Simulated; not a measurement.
# B3LYP/6-31G(d) (spherical functions) run of C6H5F (fluorobenzene)

What is the vertical ionisation energy of C6H5F (fluorobenzene) at B3LYP/6-31G* (spherical functions)? 

The results are computed with an electronic-structure code.

38 further runs of the same task are left out: 38 set aside as unsound or not needed. Runs told in other sessions of the task aren't counted.

## 1. The system as given

C6H5F has 12 atoms, charge 0, and is taken as a singlet. SMILES: `Fc1ccccc1`. The coordinates come from a PBE0-D4/def2-TZVP relaxation.

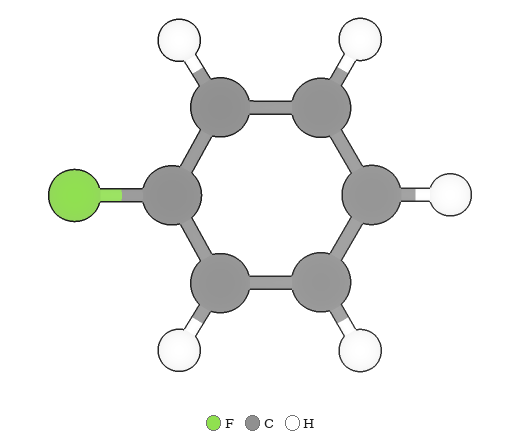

Viewed from a chosen angle; fluorine green, carbon grey, hydrogen white.

## 2. A single-point energy at B3LYP/6-31G(d) (spherical functions)

The input, job.yaml:

```yaml
basis:
  gaussian:
    orbitals: 6-31G_st_-spherical.json
crystal:
  periodic: [false, false, false]
  atoms:
    - {symbol: F, position_ang: [0.373400, -2.651880, -0.049000]}
    - {symbol: C, position_ang: [0.186660, -1.325620, -0.024490]}
    - {symbol: C, position_ang: [-0.745470, -0.799820, 0.848530]}
    - {symbol: C, position_ang: [-0.932320, 0.574350, 0.867240]}
    - {symbol: C, position_ang: [-0.196600, 1.396240, 0.025800]}
    - {symbol: C, position_ang: [0.733120, 0.840420, -0.841100]}
    - {symbol: C, position_ang: [0.932970, -0.531670, -0.873120]}
    - {symbol: H, position_ang: [-1.307140, -1.462390, 1.495210]}
    - {symbol: H, position_ang: [-1.659890, 1.003340, 1.546360]}
    - {symbol: H, position_ang: [-0.347620, 2.468730, 0.045610]}
    - {symbol: H, position_ang: [1.310500, 1.477900, -1.500520]}
    - {symbol: H, position_ang: [1.652380, -0.989580, -1.540520]}
hamiltonian:
  xc: {name: B3LYP}
accuracy: high
output: {orbitals: {seedname: orbitals}}
```

The basis set 6-31G* is read from a file made from the Basis Set Exchange's data (not shown).

Command:

```console
$ dft run job.yaml --threads 1 --pin off --max-ram 3480MiB --events-out events.jsonl --progress --plain --runs-dir runs
```

Log:

```text
Warning: RAYON_NUM_THREADS=1 ignored (pool sized by the plan → 1); use --threads N
Functional definition: B3LYP
  name "B3LYP"
  parameter a0 = 0.2
  parameter ax = 0.72
  parameter ac = 0.81
  exchange = (1 - a0 - ax)*slater_x + ax*b88_x + a0*exact_x
  correlation = (1 - ac)*vwn_rpa_c + ac*lyp_c
2657 factors; integrals over basis functions are off by at most 3.4e-9 eV
mean field evaluation 1: about -9013.4699 eV, gradient 4.9e1 eV
mean field evaluation 2: about -9012.1700 eV, gradient 5.5e1 eV
mean field evaluation 4: about -9019.6188 eV, gradient 3.5e0 eV
mean field evaluation 8: about -9019.9243 eV, gradient 6.2e-1 eV
mean field evaluation 16: about -9019.9249 eV, gradient 8.1e-5 eV
mean field -9019.92494445 eV, -331.4761277837 hartree, gradient 3.3e-8 eV, S^2 0.000000; 0 other end points of the search recorded, 0 dependent functions left out
reference -9019.92497908 eV, -331.4761290564 hartree; 25, 25 occupied and 83, 83 virtual orbitals, 2657 factors
Total energy: -9019.92497908 eV, -331.4761290564 hartree
```

Wall time 7.5 s (1 thread of Intel Xeon 6975P-C (Granite Rapids), shared host); peak memory 0.46 GiB.

## 3. The doublet cation

The input, input.yaml:

```yaml
crystal:
  periodic: [false, false, false]
  atoms:
    - {symbol: F, position_ang: [0.373400, -2.651880, -0.049000]}
    - {symbol: C, position_ang: [0.186660, -1.325620, -0.024490]}
    - {symbol: C, position_ang: [-0.745470, -0.799820, 0.848530]}
    - {symbol: C, position_ang: [-0.932320, 0.574350, 0.867240]}
    - {symbol: C, position_ang: [-0.196600, 1.396240, 0.025800]}
    - {symbol: C, position_ang: [0.733120, 0.840420, -0.841100]}
    - {symbol: C, position_ang: [0.932970, -0.531670, -0.873120]}
    - {symbol: H, position_ang: [-1.307140, -1.462390, 1.495210]}
    - {symbol: H, position_ang: [-1.659890, 1.003340, 1.546360]}
    - {symbol: H, position_ang: [-0.347620, 2.468730, 0.045610]}
    - {symbol: H, position_ang: [1.310500, 1.477900, -1.500520]}
    - {symbol: H, position_ang: [1.652380, -0.989580, -1.540520]}
basis:
  gaussian:
    orbitals: 6-31G_st_-spherical.json
total_charge: 1
magnetization:
  spin_polarized: true
  initial_magnetization: 1
hamiltonian:
  xc: {name: B3LYP}
accuracy: high
output: {orbitals: {seedname: orbitals}}
```

The basis set 6-31G* is read from a file made from the Basis Set Exchange's data (not shown).

Command:

```console
$ dft run input.yaml --threads 1 --pin off --max-ram 3480MiB --events-out events.jsonl --progress --plain --runs-dir runs
```

Log:

```text
Warning: RAYON_NUM_THREADS=1 ignored (pool sized by the plan → 1); use --threads N
Functional definition: B3LYP
  name "B3LYP"
  parameter a0 = 0.2
  parameter ax = 0.72
  parameter ac = 0.81
  exchange = (1 - a0 - ax)*slater_x + ax*b88_x + a0*exact_x
  correlation = (1 - ac)*vwn_rpa_c + ac*lyp_c
2656 factors; integrals over basis functions are off by at most 3.5e-9 eV
mean field evaluation 1: about -9002.9529 eV, gradient 4.0e1 eV
mean field evaluation 2: about -9003.8126 eV, gradient 3.9e1 eV
mean field evaluation 4: about -9010.6438 eV, gradient 3.3e0 eV
mean field evaluation 8: about -9010.9805 eV, gradient 3.3e-1 eV
mean field evaluation 16: about -9010.9812 eV, gradient 1.5e-3 eV
mean field evaluation 32: about -9010.9812 eV, gradient 1.2e-6 eV
mean field -9010.98116375 eV, -331.1474499055 hartree, gradient 6.0e-8 eV, S^2 0.760252; 2 other end points of the search recorded, 0 dependent functions left out
reference -9010.98119713 eV, -331.1474511321 hartree; 25, 24 occupied and 83, 84 virtual orbitals, 2656 factors
Total energy: -9010.98119713 eV, -331.1474511321 hartree
```

Wall time 19 s (1 thread of Intel Xeon 6975P-C (Granite Rapids), shared host); peak memory 0.63 GiB.

## 4. Summary of results

Level: B3LYP/6-31G* (spherical functions).

| quantity | value |
| --- | --- |
| singlet C6H5F: total energy | -331.47613 Eh |
| singlet C6H5F: HOMO energy | -6.62 eV |
| singlet C6H5F: LUMO energy | -0.17 eV |
| singlet C6H5F: HOMO–LUMO gap | 6.45 eV |
| doublet cation: total energy | -331.14745 Eh |
| doublet cation: HOMO energy (highest over α and β) | -13.17 eV |
| doublet cation: LUMO energy (lowest over α and β) | -11.27 eV |
| doublet cation: ⟨S²⟩ | 0.760 |
| vertical ionisation energy (to the doublet cation) | 8.944 eV |

In words: Removing an electron at fixed nuclei costs 8.94 eV (863 kJ/mol). −ε(HOMO) before ionisation, 6.62 eV, is 2.32 eV below this ionisation energy.
